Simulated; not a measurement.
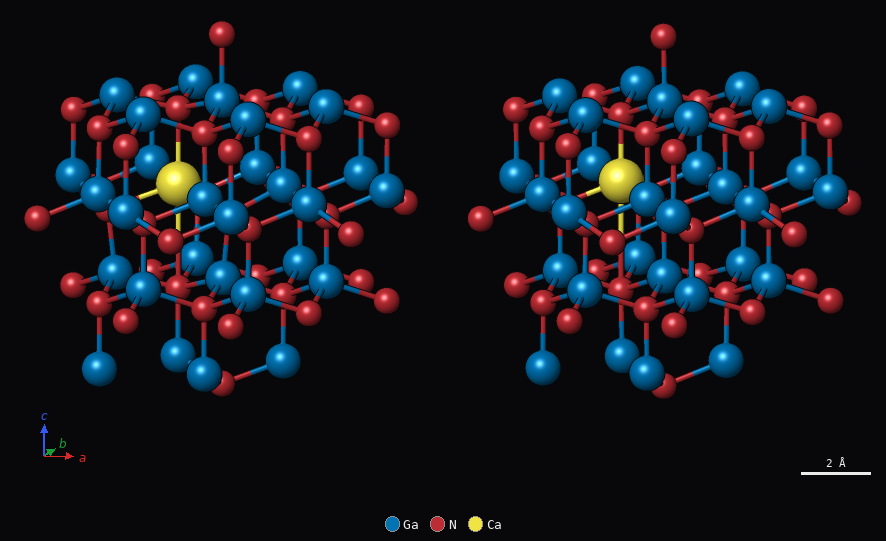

Two geometries of a defect cell of composition Ga$_{47}$N$_{48}$Ca (cell charge +1), drawn at one scale. One is the start of a relaxation, the other its converged end. A ball-and-stick model of the atoms within 5.8 Å of the atom that moves most (axes of the cell of the calculation (origin shifted)), seen slightly off an axis.

Level of theory: DFT, PBEsol, PAW, plane waves. Settings: plane-wave cutoff 420 eV; k-point mesh 1 × 1 × 1; mesh shifted by (0.25, 0.25, 0.25); collinear spin; atoms relaxed in a fixed cell; force threshold 0.03 eV/Å; at most 80 steps.

### Which of the two is the end point?

The left one is the relaxed one. The atoms of the start lie slightly off their symmetric places, so part of the fall in energy undoes that. After 5 accepted moves (6 points after the start) the energy has fallen by 3.383 eV per cell of the calculation. Largest force component: 5.4 eV/Å at the start, 0.011 eV/Å at the end. 1 step only repeated the SCF at the same geometry. An N atom moves most: 0.31 Å along [3 −1 −1]. Largest moves by element: N 0.31 Å, Ca 0.09 Å, Ga 0.09 Å. The lattice vectors keep their values. Some distances before and after: Ca–N 1.946 → 2.243 Å, Ca–N 1.944 → 2.223 Å, Ca–N 1.990 → 2.217 Å, Ca–N 3.245 → 3.095 Å. Bond angles that change, for instance: Ga–N–Ca 110.8° → 100.0°, N–Ga–N 109.8° → 100.0°, N–Ga–N 109.4° → 100.0°.

Limits of the set-up: the cell is charged, on a uniform background, and energies carry no finite-size correction.

Timing: the PBEsol relaxation behind this (96 atoms in its input) took 19 s on one NVIDIA GB300 GPU, with 8 threads of Arm Neoverse V2. The command was `dft run in.yaml --threads 8 --pin off --max-ram 118750MiB --runs-dir r --events-out ev --progress --plain --backend cuda --devices 0,`. The host was shared, and the program was a development build.
